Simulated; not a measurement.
# SiF: what the fields show

```cif
data_structure
_symmetry_space_group_name_H-M 'P 1'
_symmetry_Int_Tables_number 1
_cell_length_a 3.0286
_cell_length_b 3.0286
_cell_length_c 3.0286
_cell_angle_alpha 90.000
_cell_angle_beta 90.000
_cell_angle_gamma 90.000
_cell_volume 27.78
loop_
_atom_site_label
_atom_site_type_symbol
_atom_site_fract_x
_atom_site_fract_y
_atom_site_fract_z
_atom_site_occupancy
Si1 Si 0.50000 0.50000 0.50000 1
F1 F 0.00000 0.00000 0.00000 1
```

Space group Pm-3m; a generated structure, not necessarily the stable one; computed pressure about −5 GPa in this cell.

Theory: Kohn-Sham DFT of a periodic cell, PBEsol0, built-in PAW.

Core electrons are frozen (PAW), and the valence fields are smoothed inside the atomic spheres.

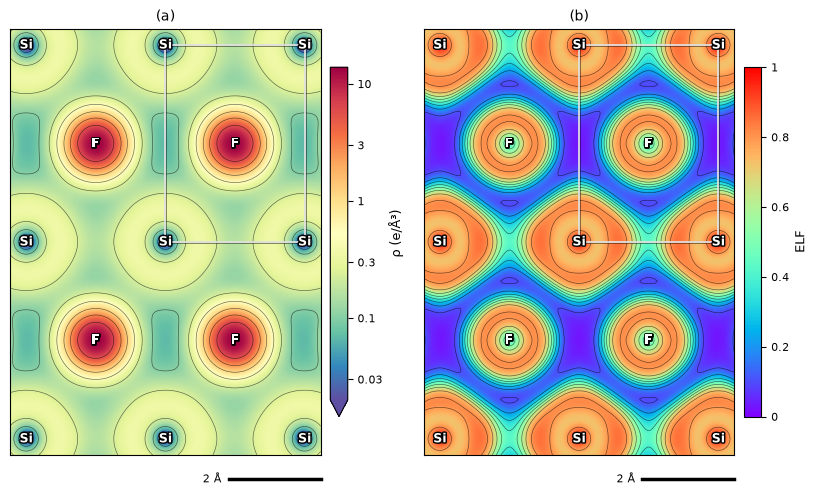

Figure 1. (a) valence charge density (pseudo); (b) ELF on the (101̄) plane of the conventional cell.

> What do the fields say about this system?

Atoms in the plane: Si and F.
Si–F (2.62 Å): the density is about 0.17 e/Å³ at the midpoint; the ELF peaks at about 0.80 in the valence shell of Si, 0.8 Å from its nucleus, and drops to about 0.15 between the two atoms; no shared electron pair shows on this line.
Between the atoms the lowest density in this plane is 0.07 e/Å³.

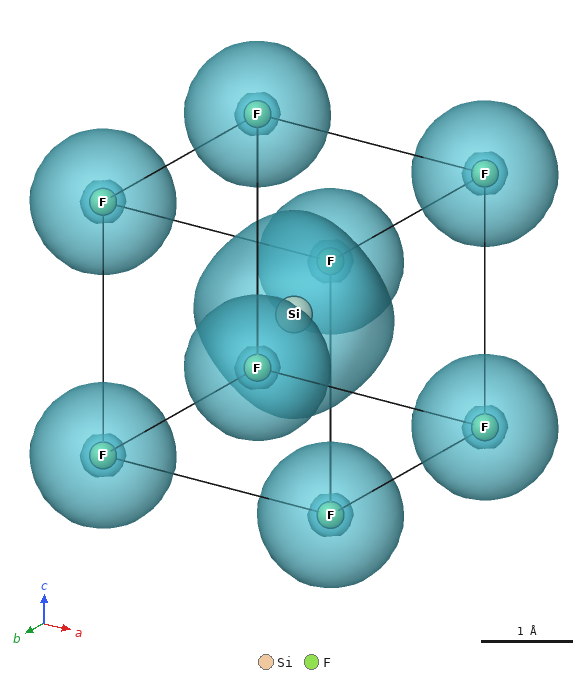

Figure 2. Isosurface of the electron localisation function at 0.65 (cyan), seen at an oblique angle. Core shells and regions of very low density are left out.

> Identify the bonds, lone pairs and shells in this picture.

The surface consists of one region wrapped around F (its valence shell) and one region wrapped around Si (its valence shell), counted in one cell of 2 atoms. Any copies at cell faces, edges or corners count once.

> Does the calculation make it a metal, or give it a gap?

It is metallic or semimetallic at this level of theory: no gap opens.

The PBEsol0 single point behind this (2 atoms in its input) took 24 s (wall time) on one NVIDIA H100 GPU, with 2 threads of AMD EPYC 7R13 (Zen 3). The host was shared, so the time is rough. The program was a development build.
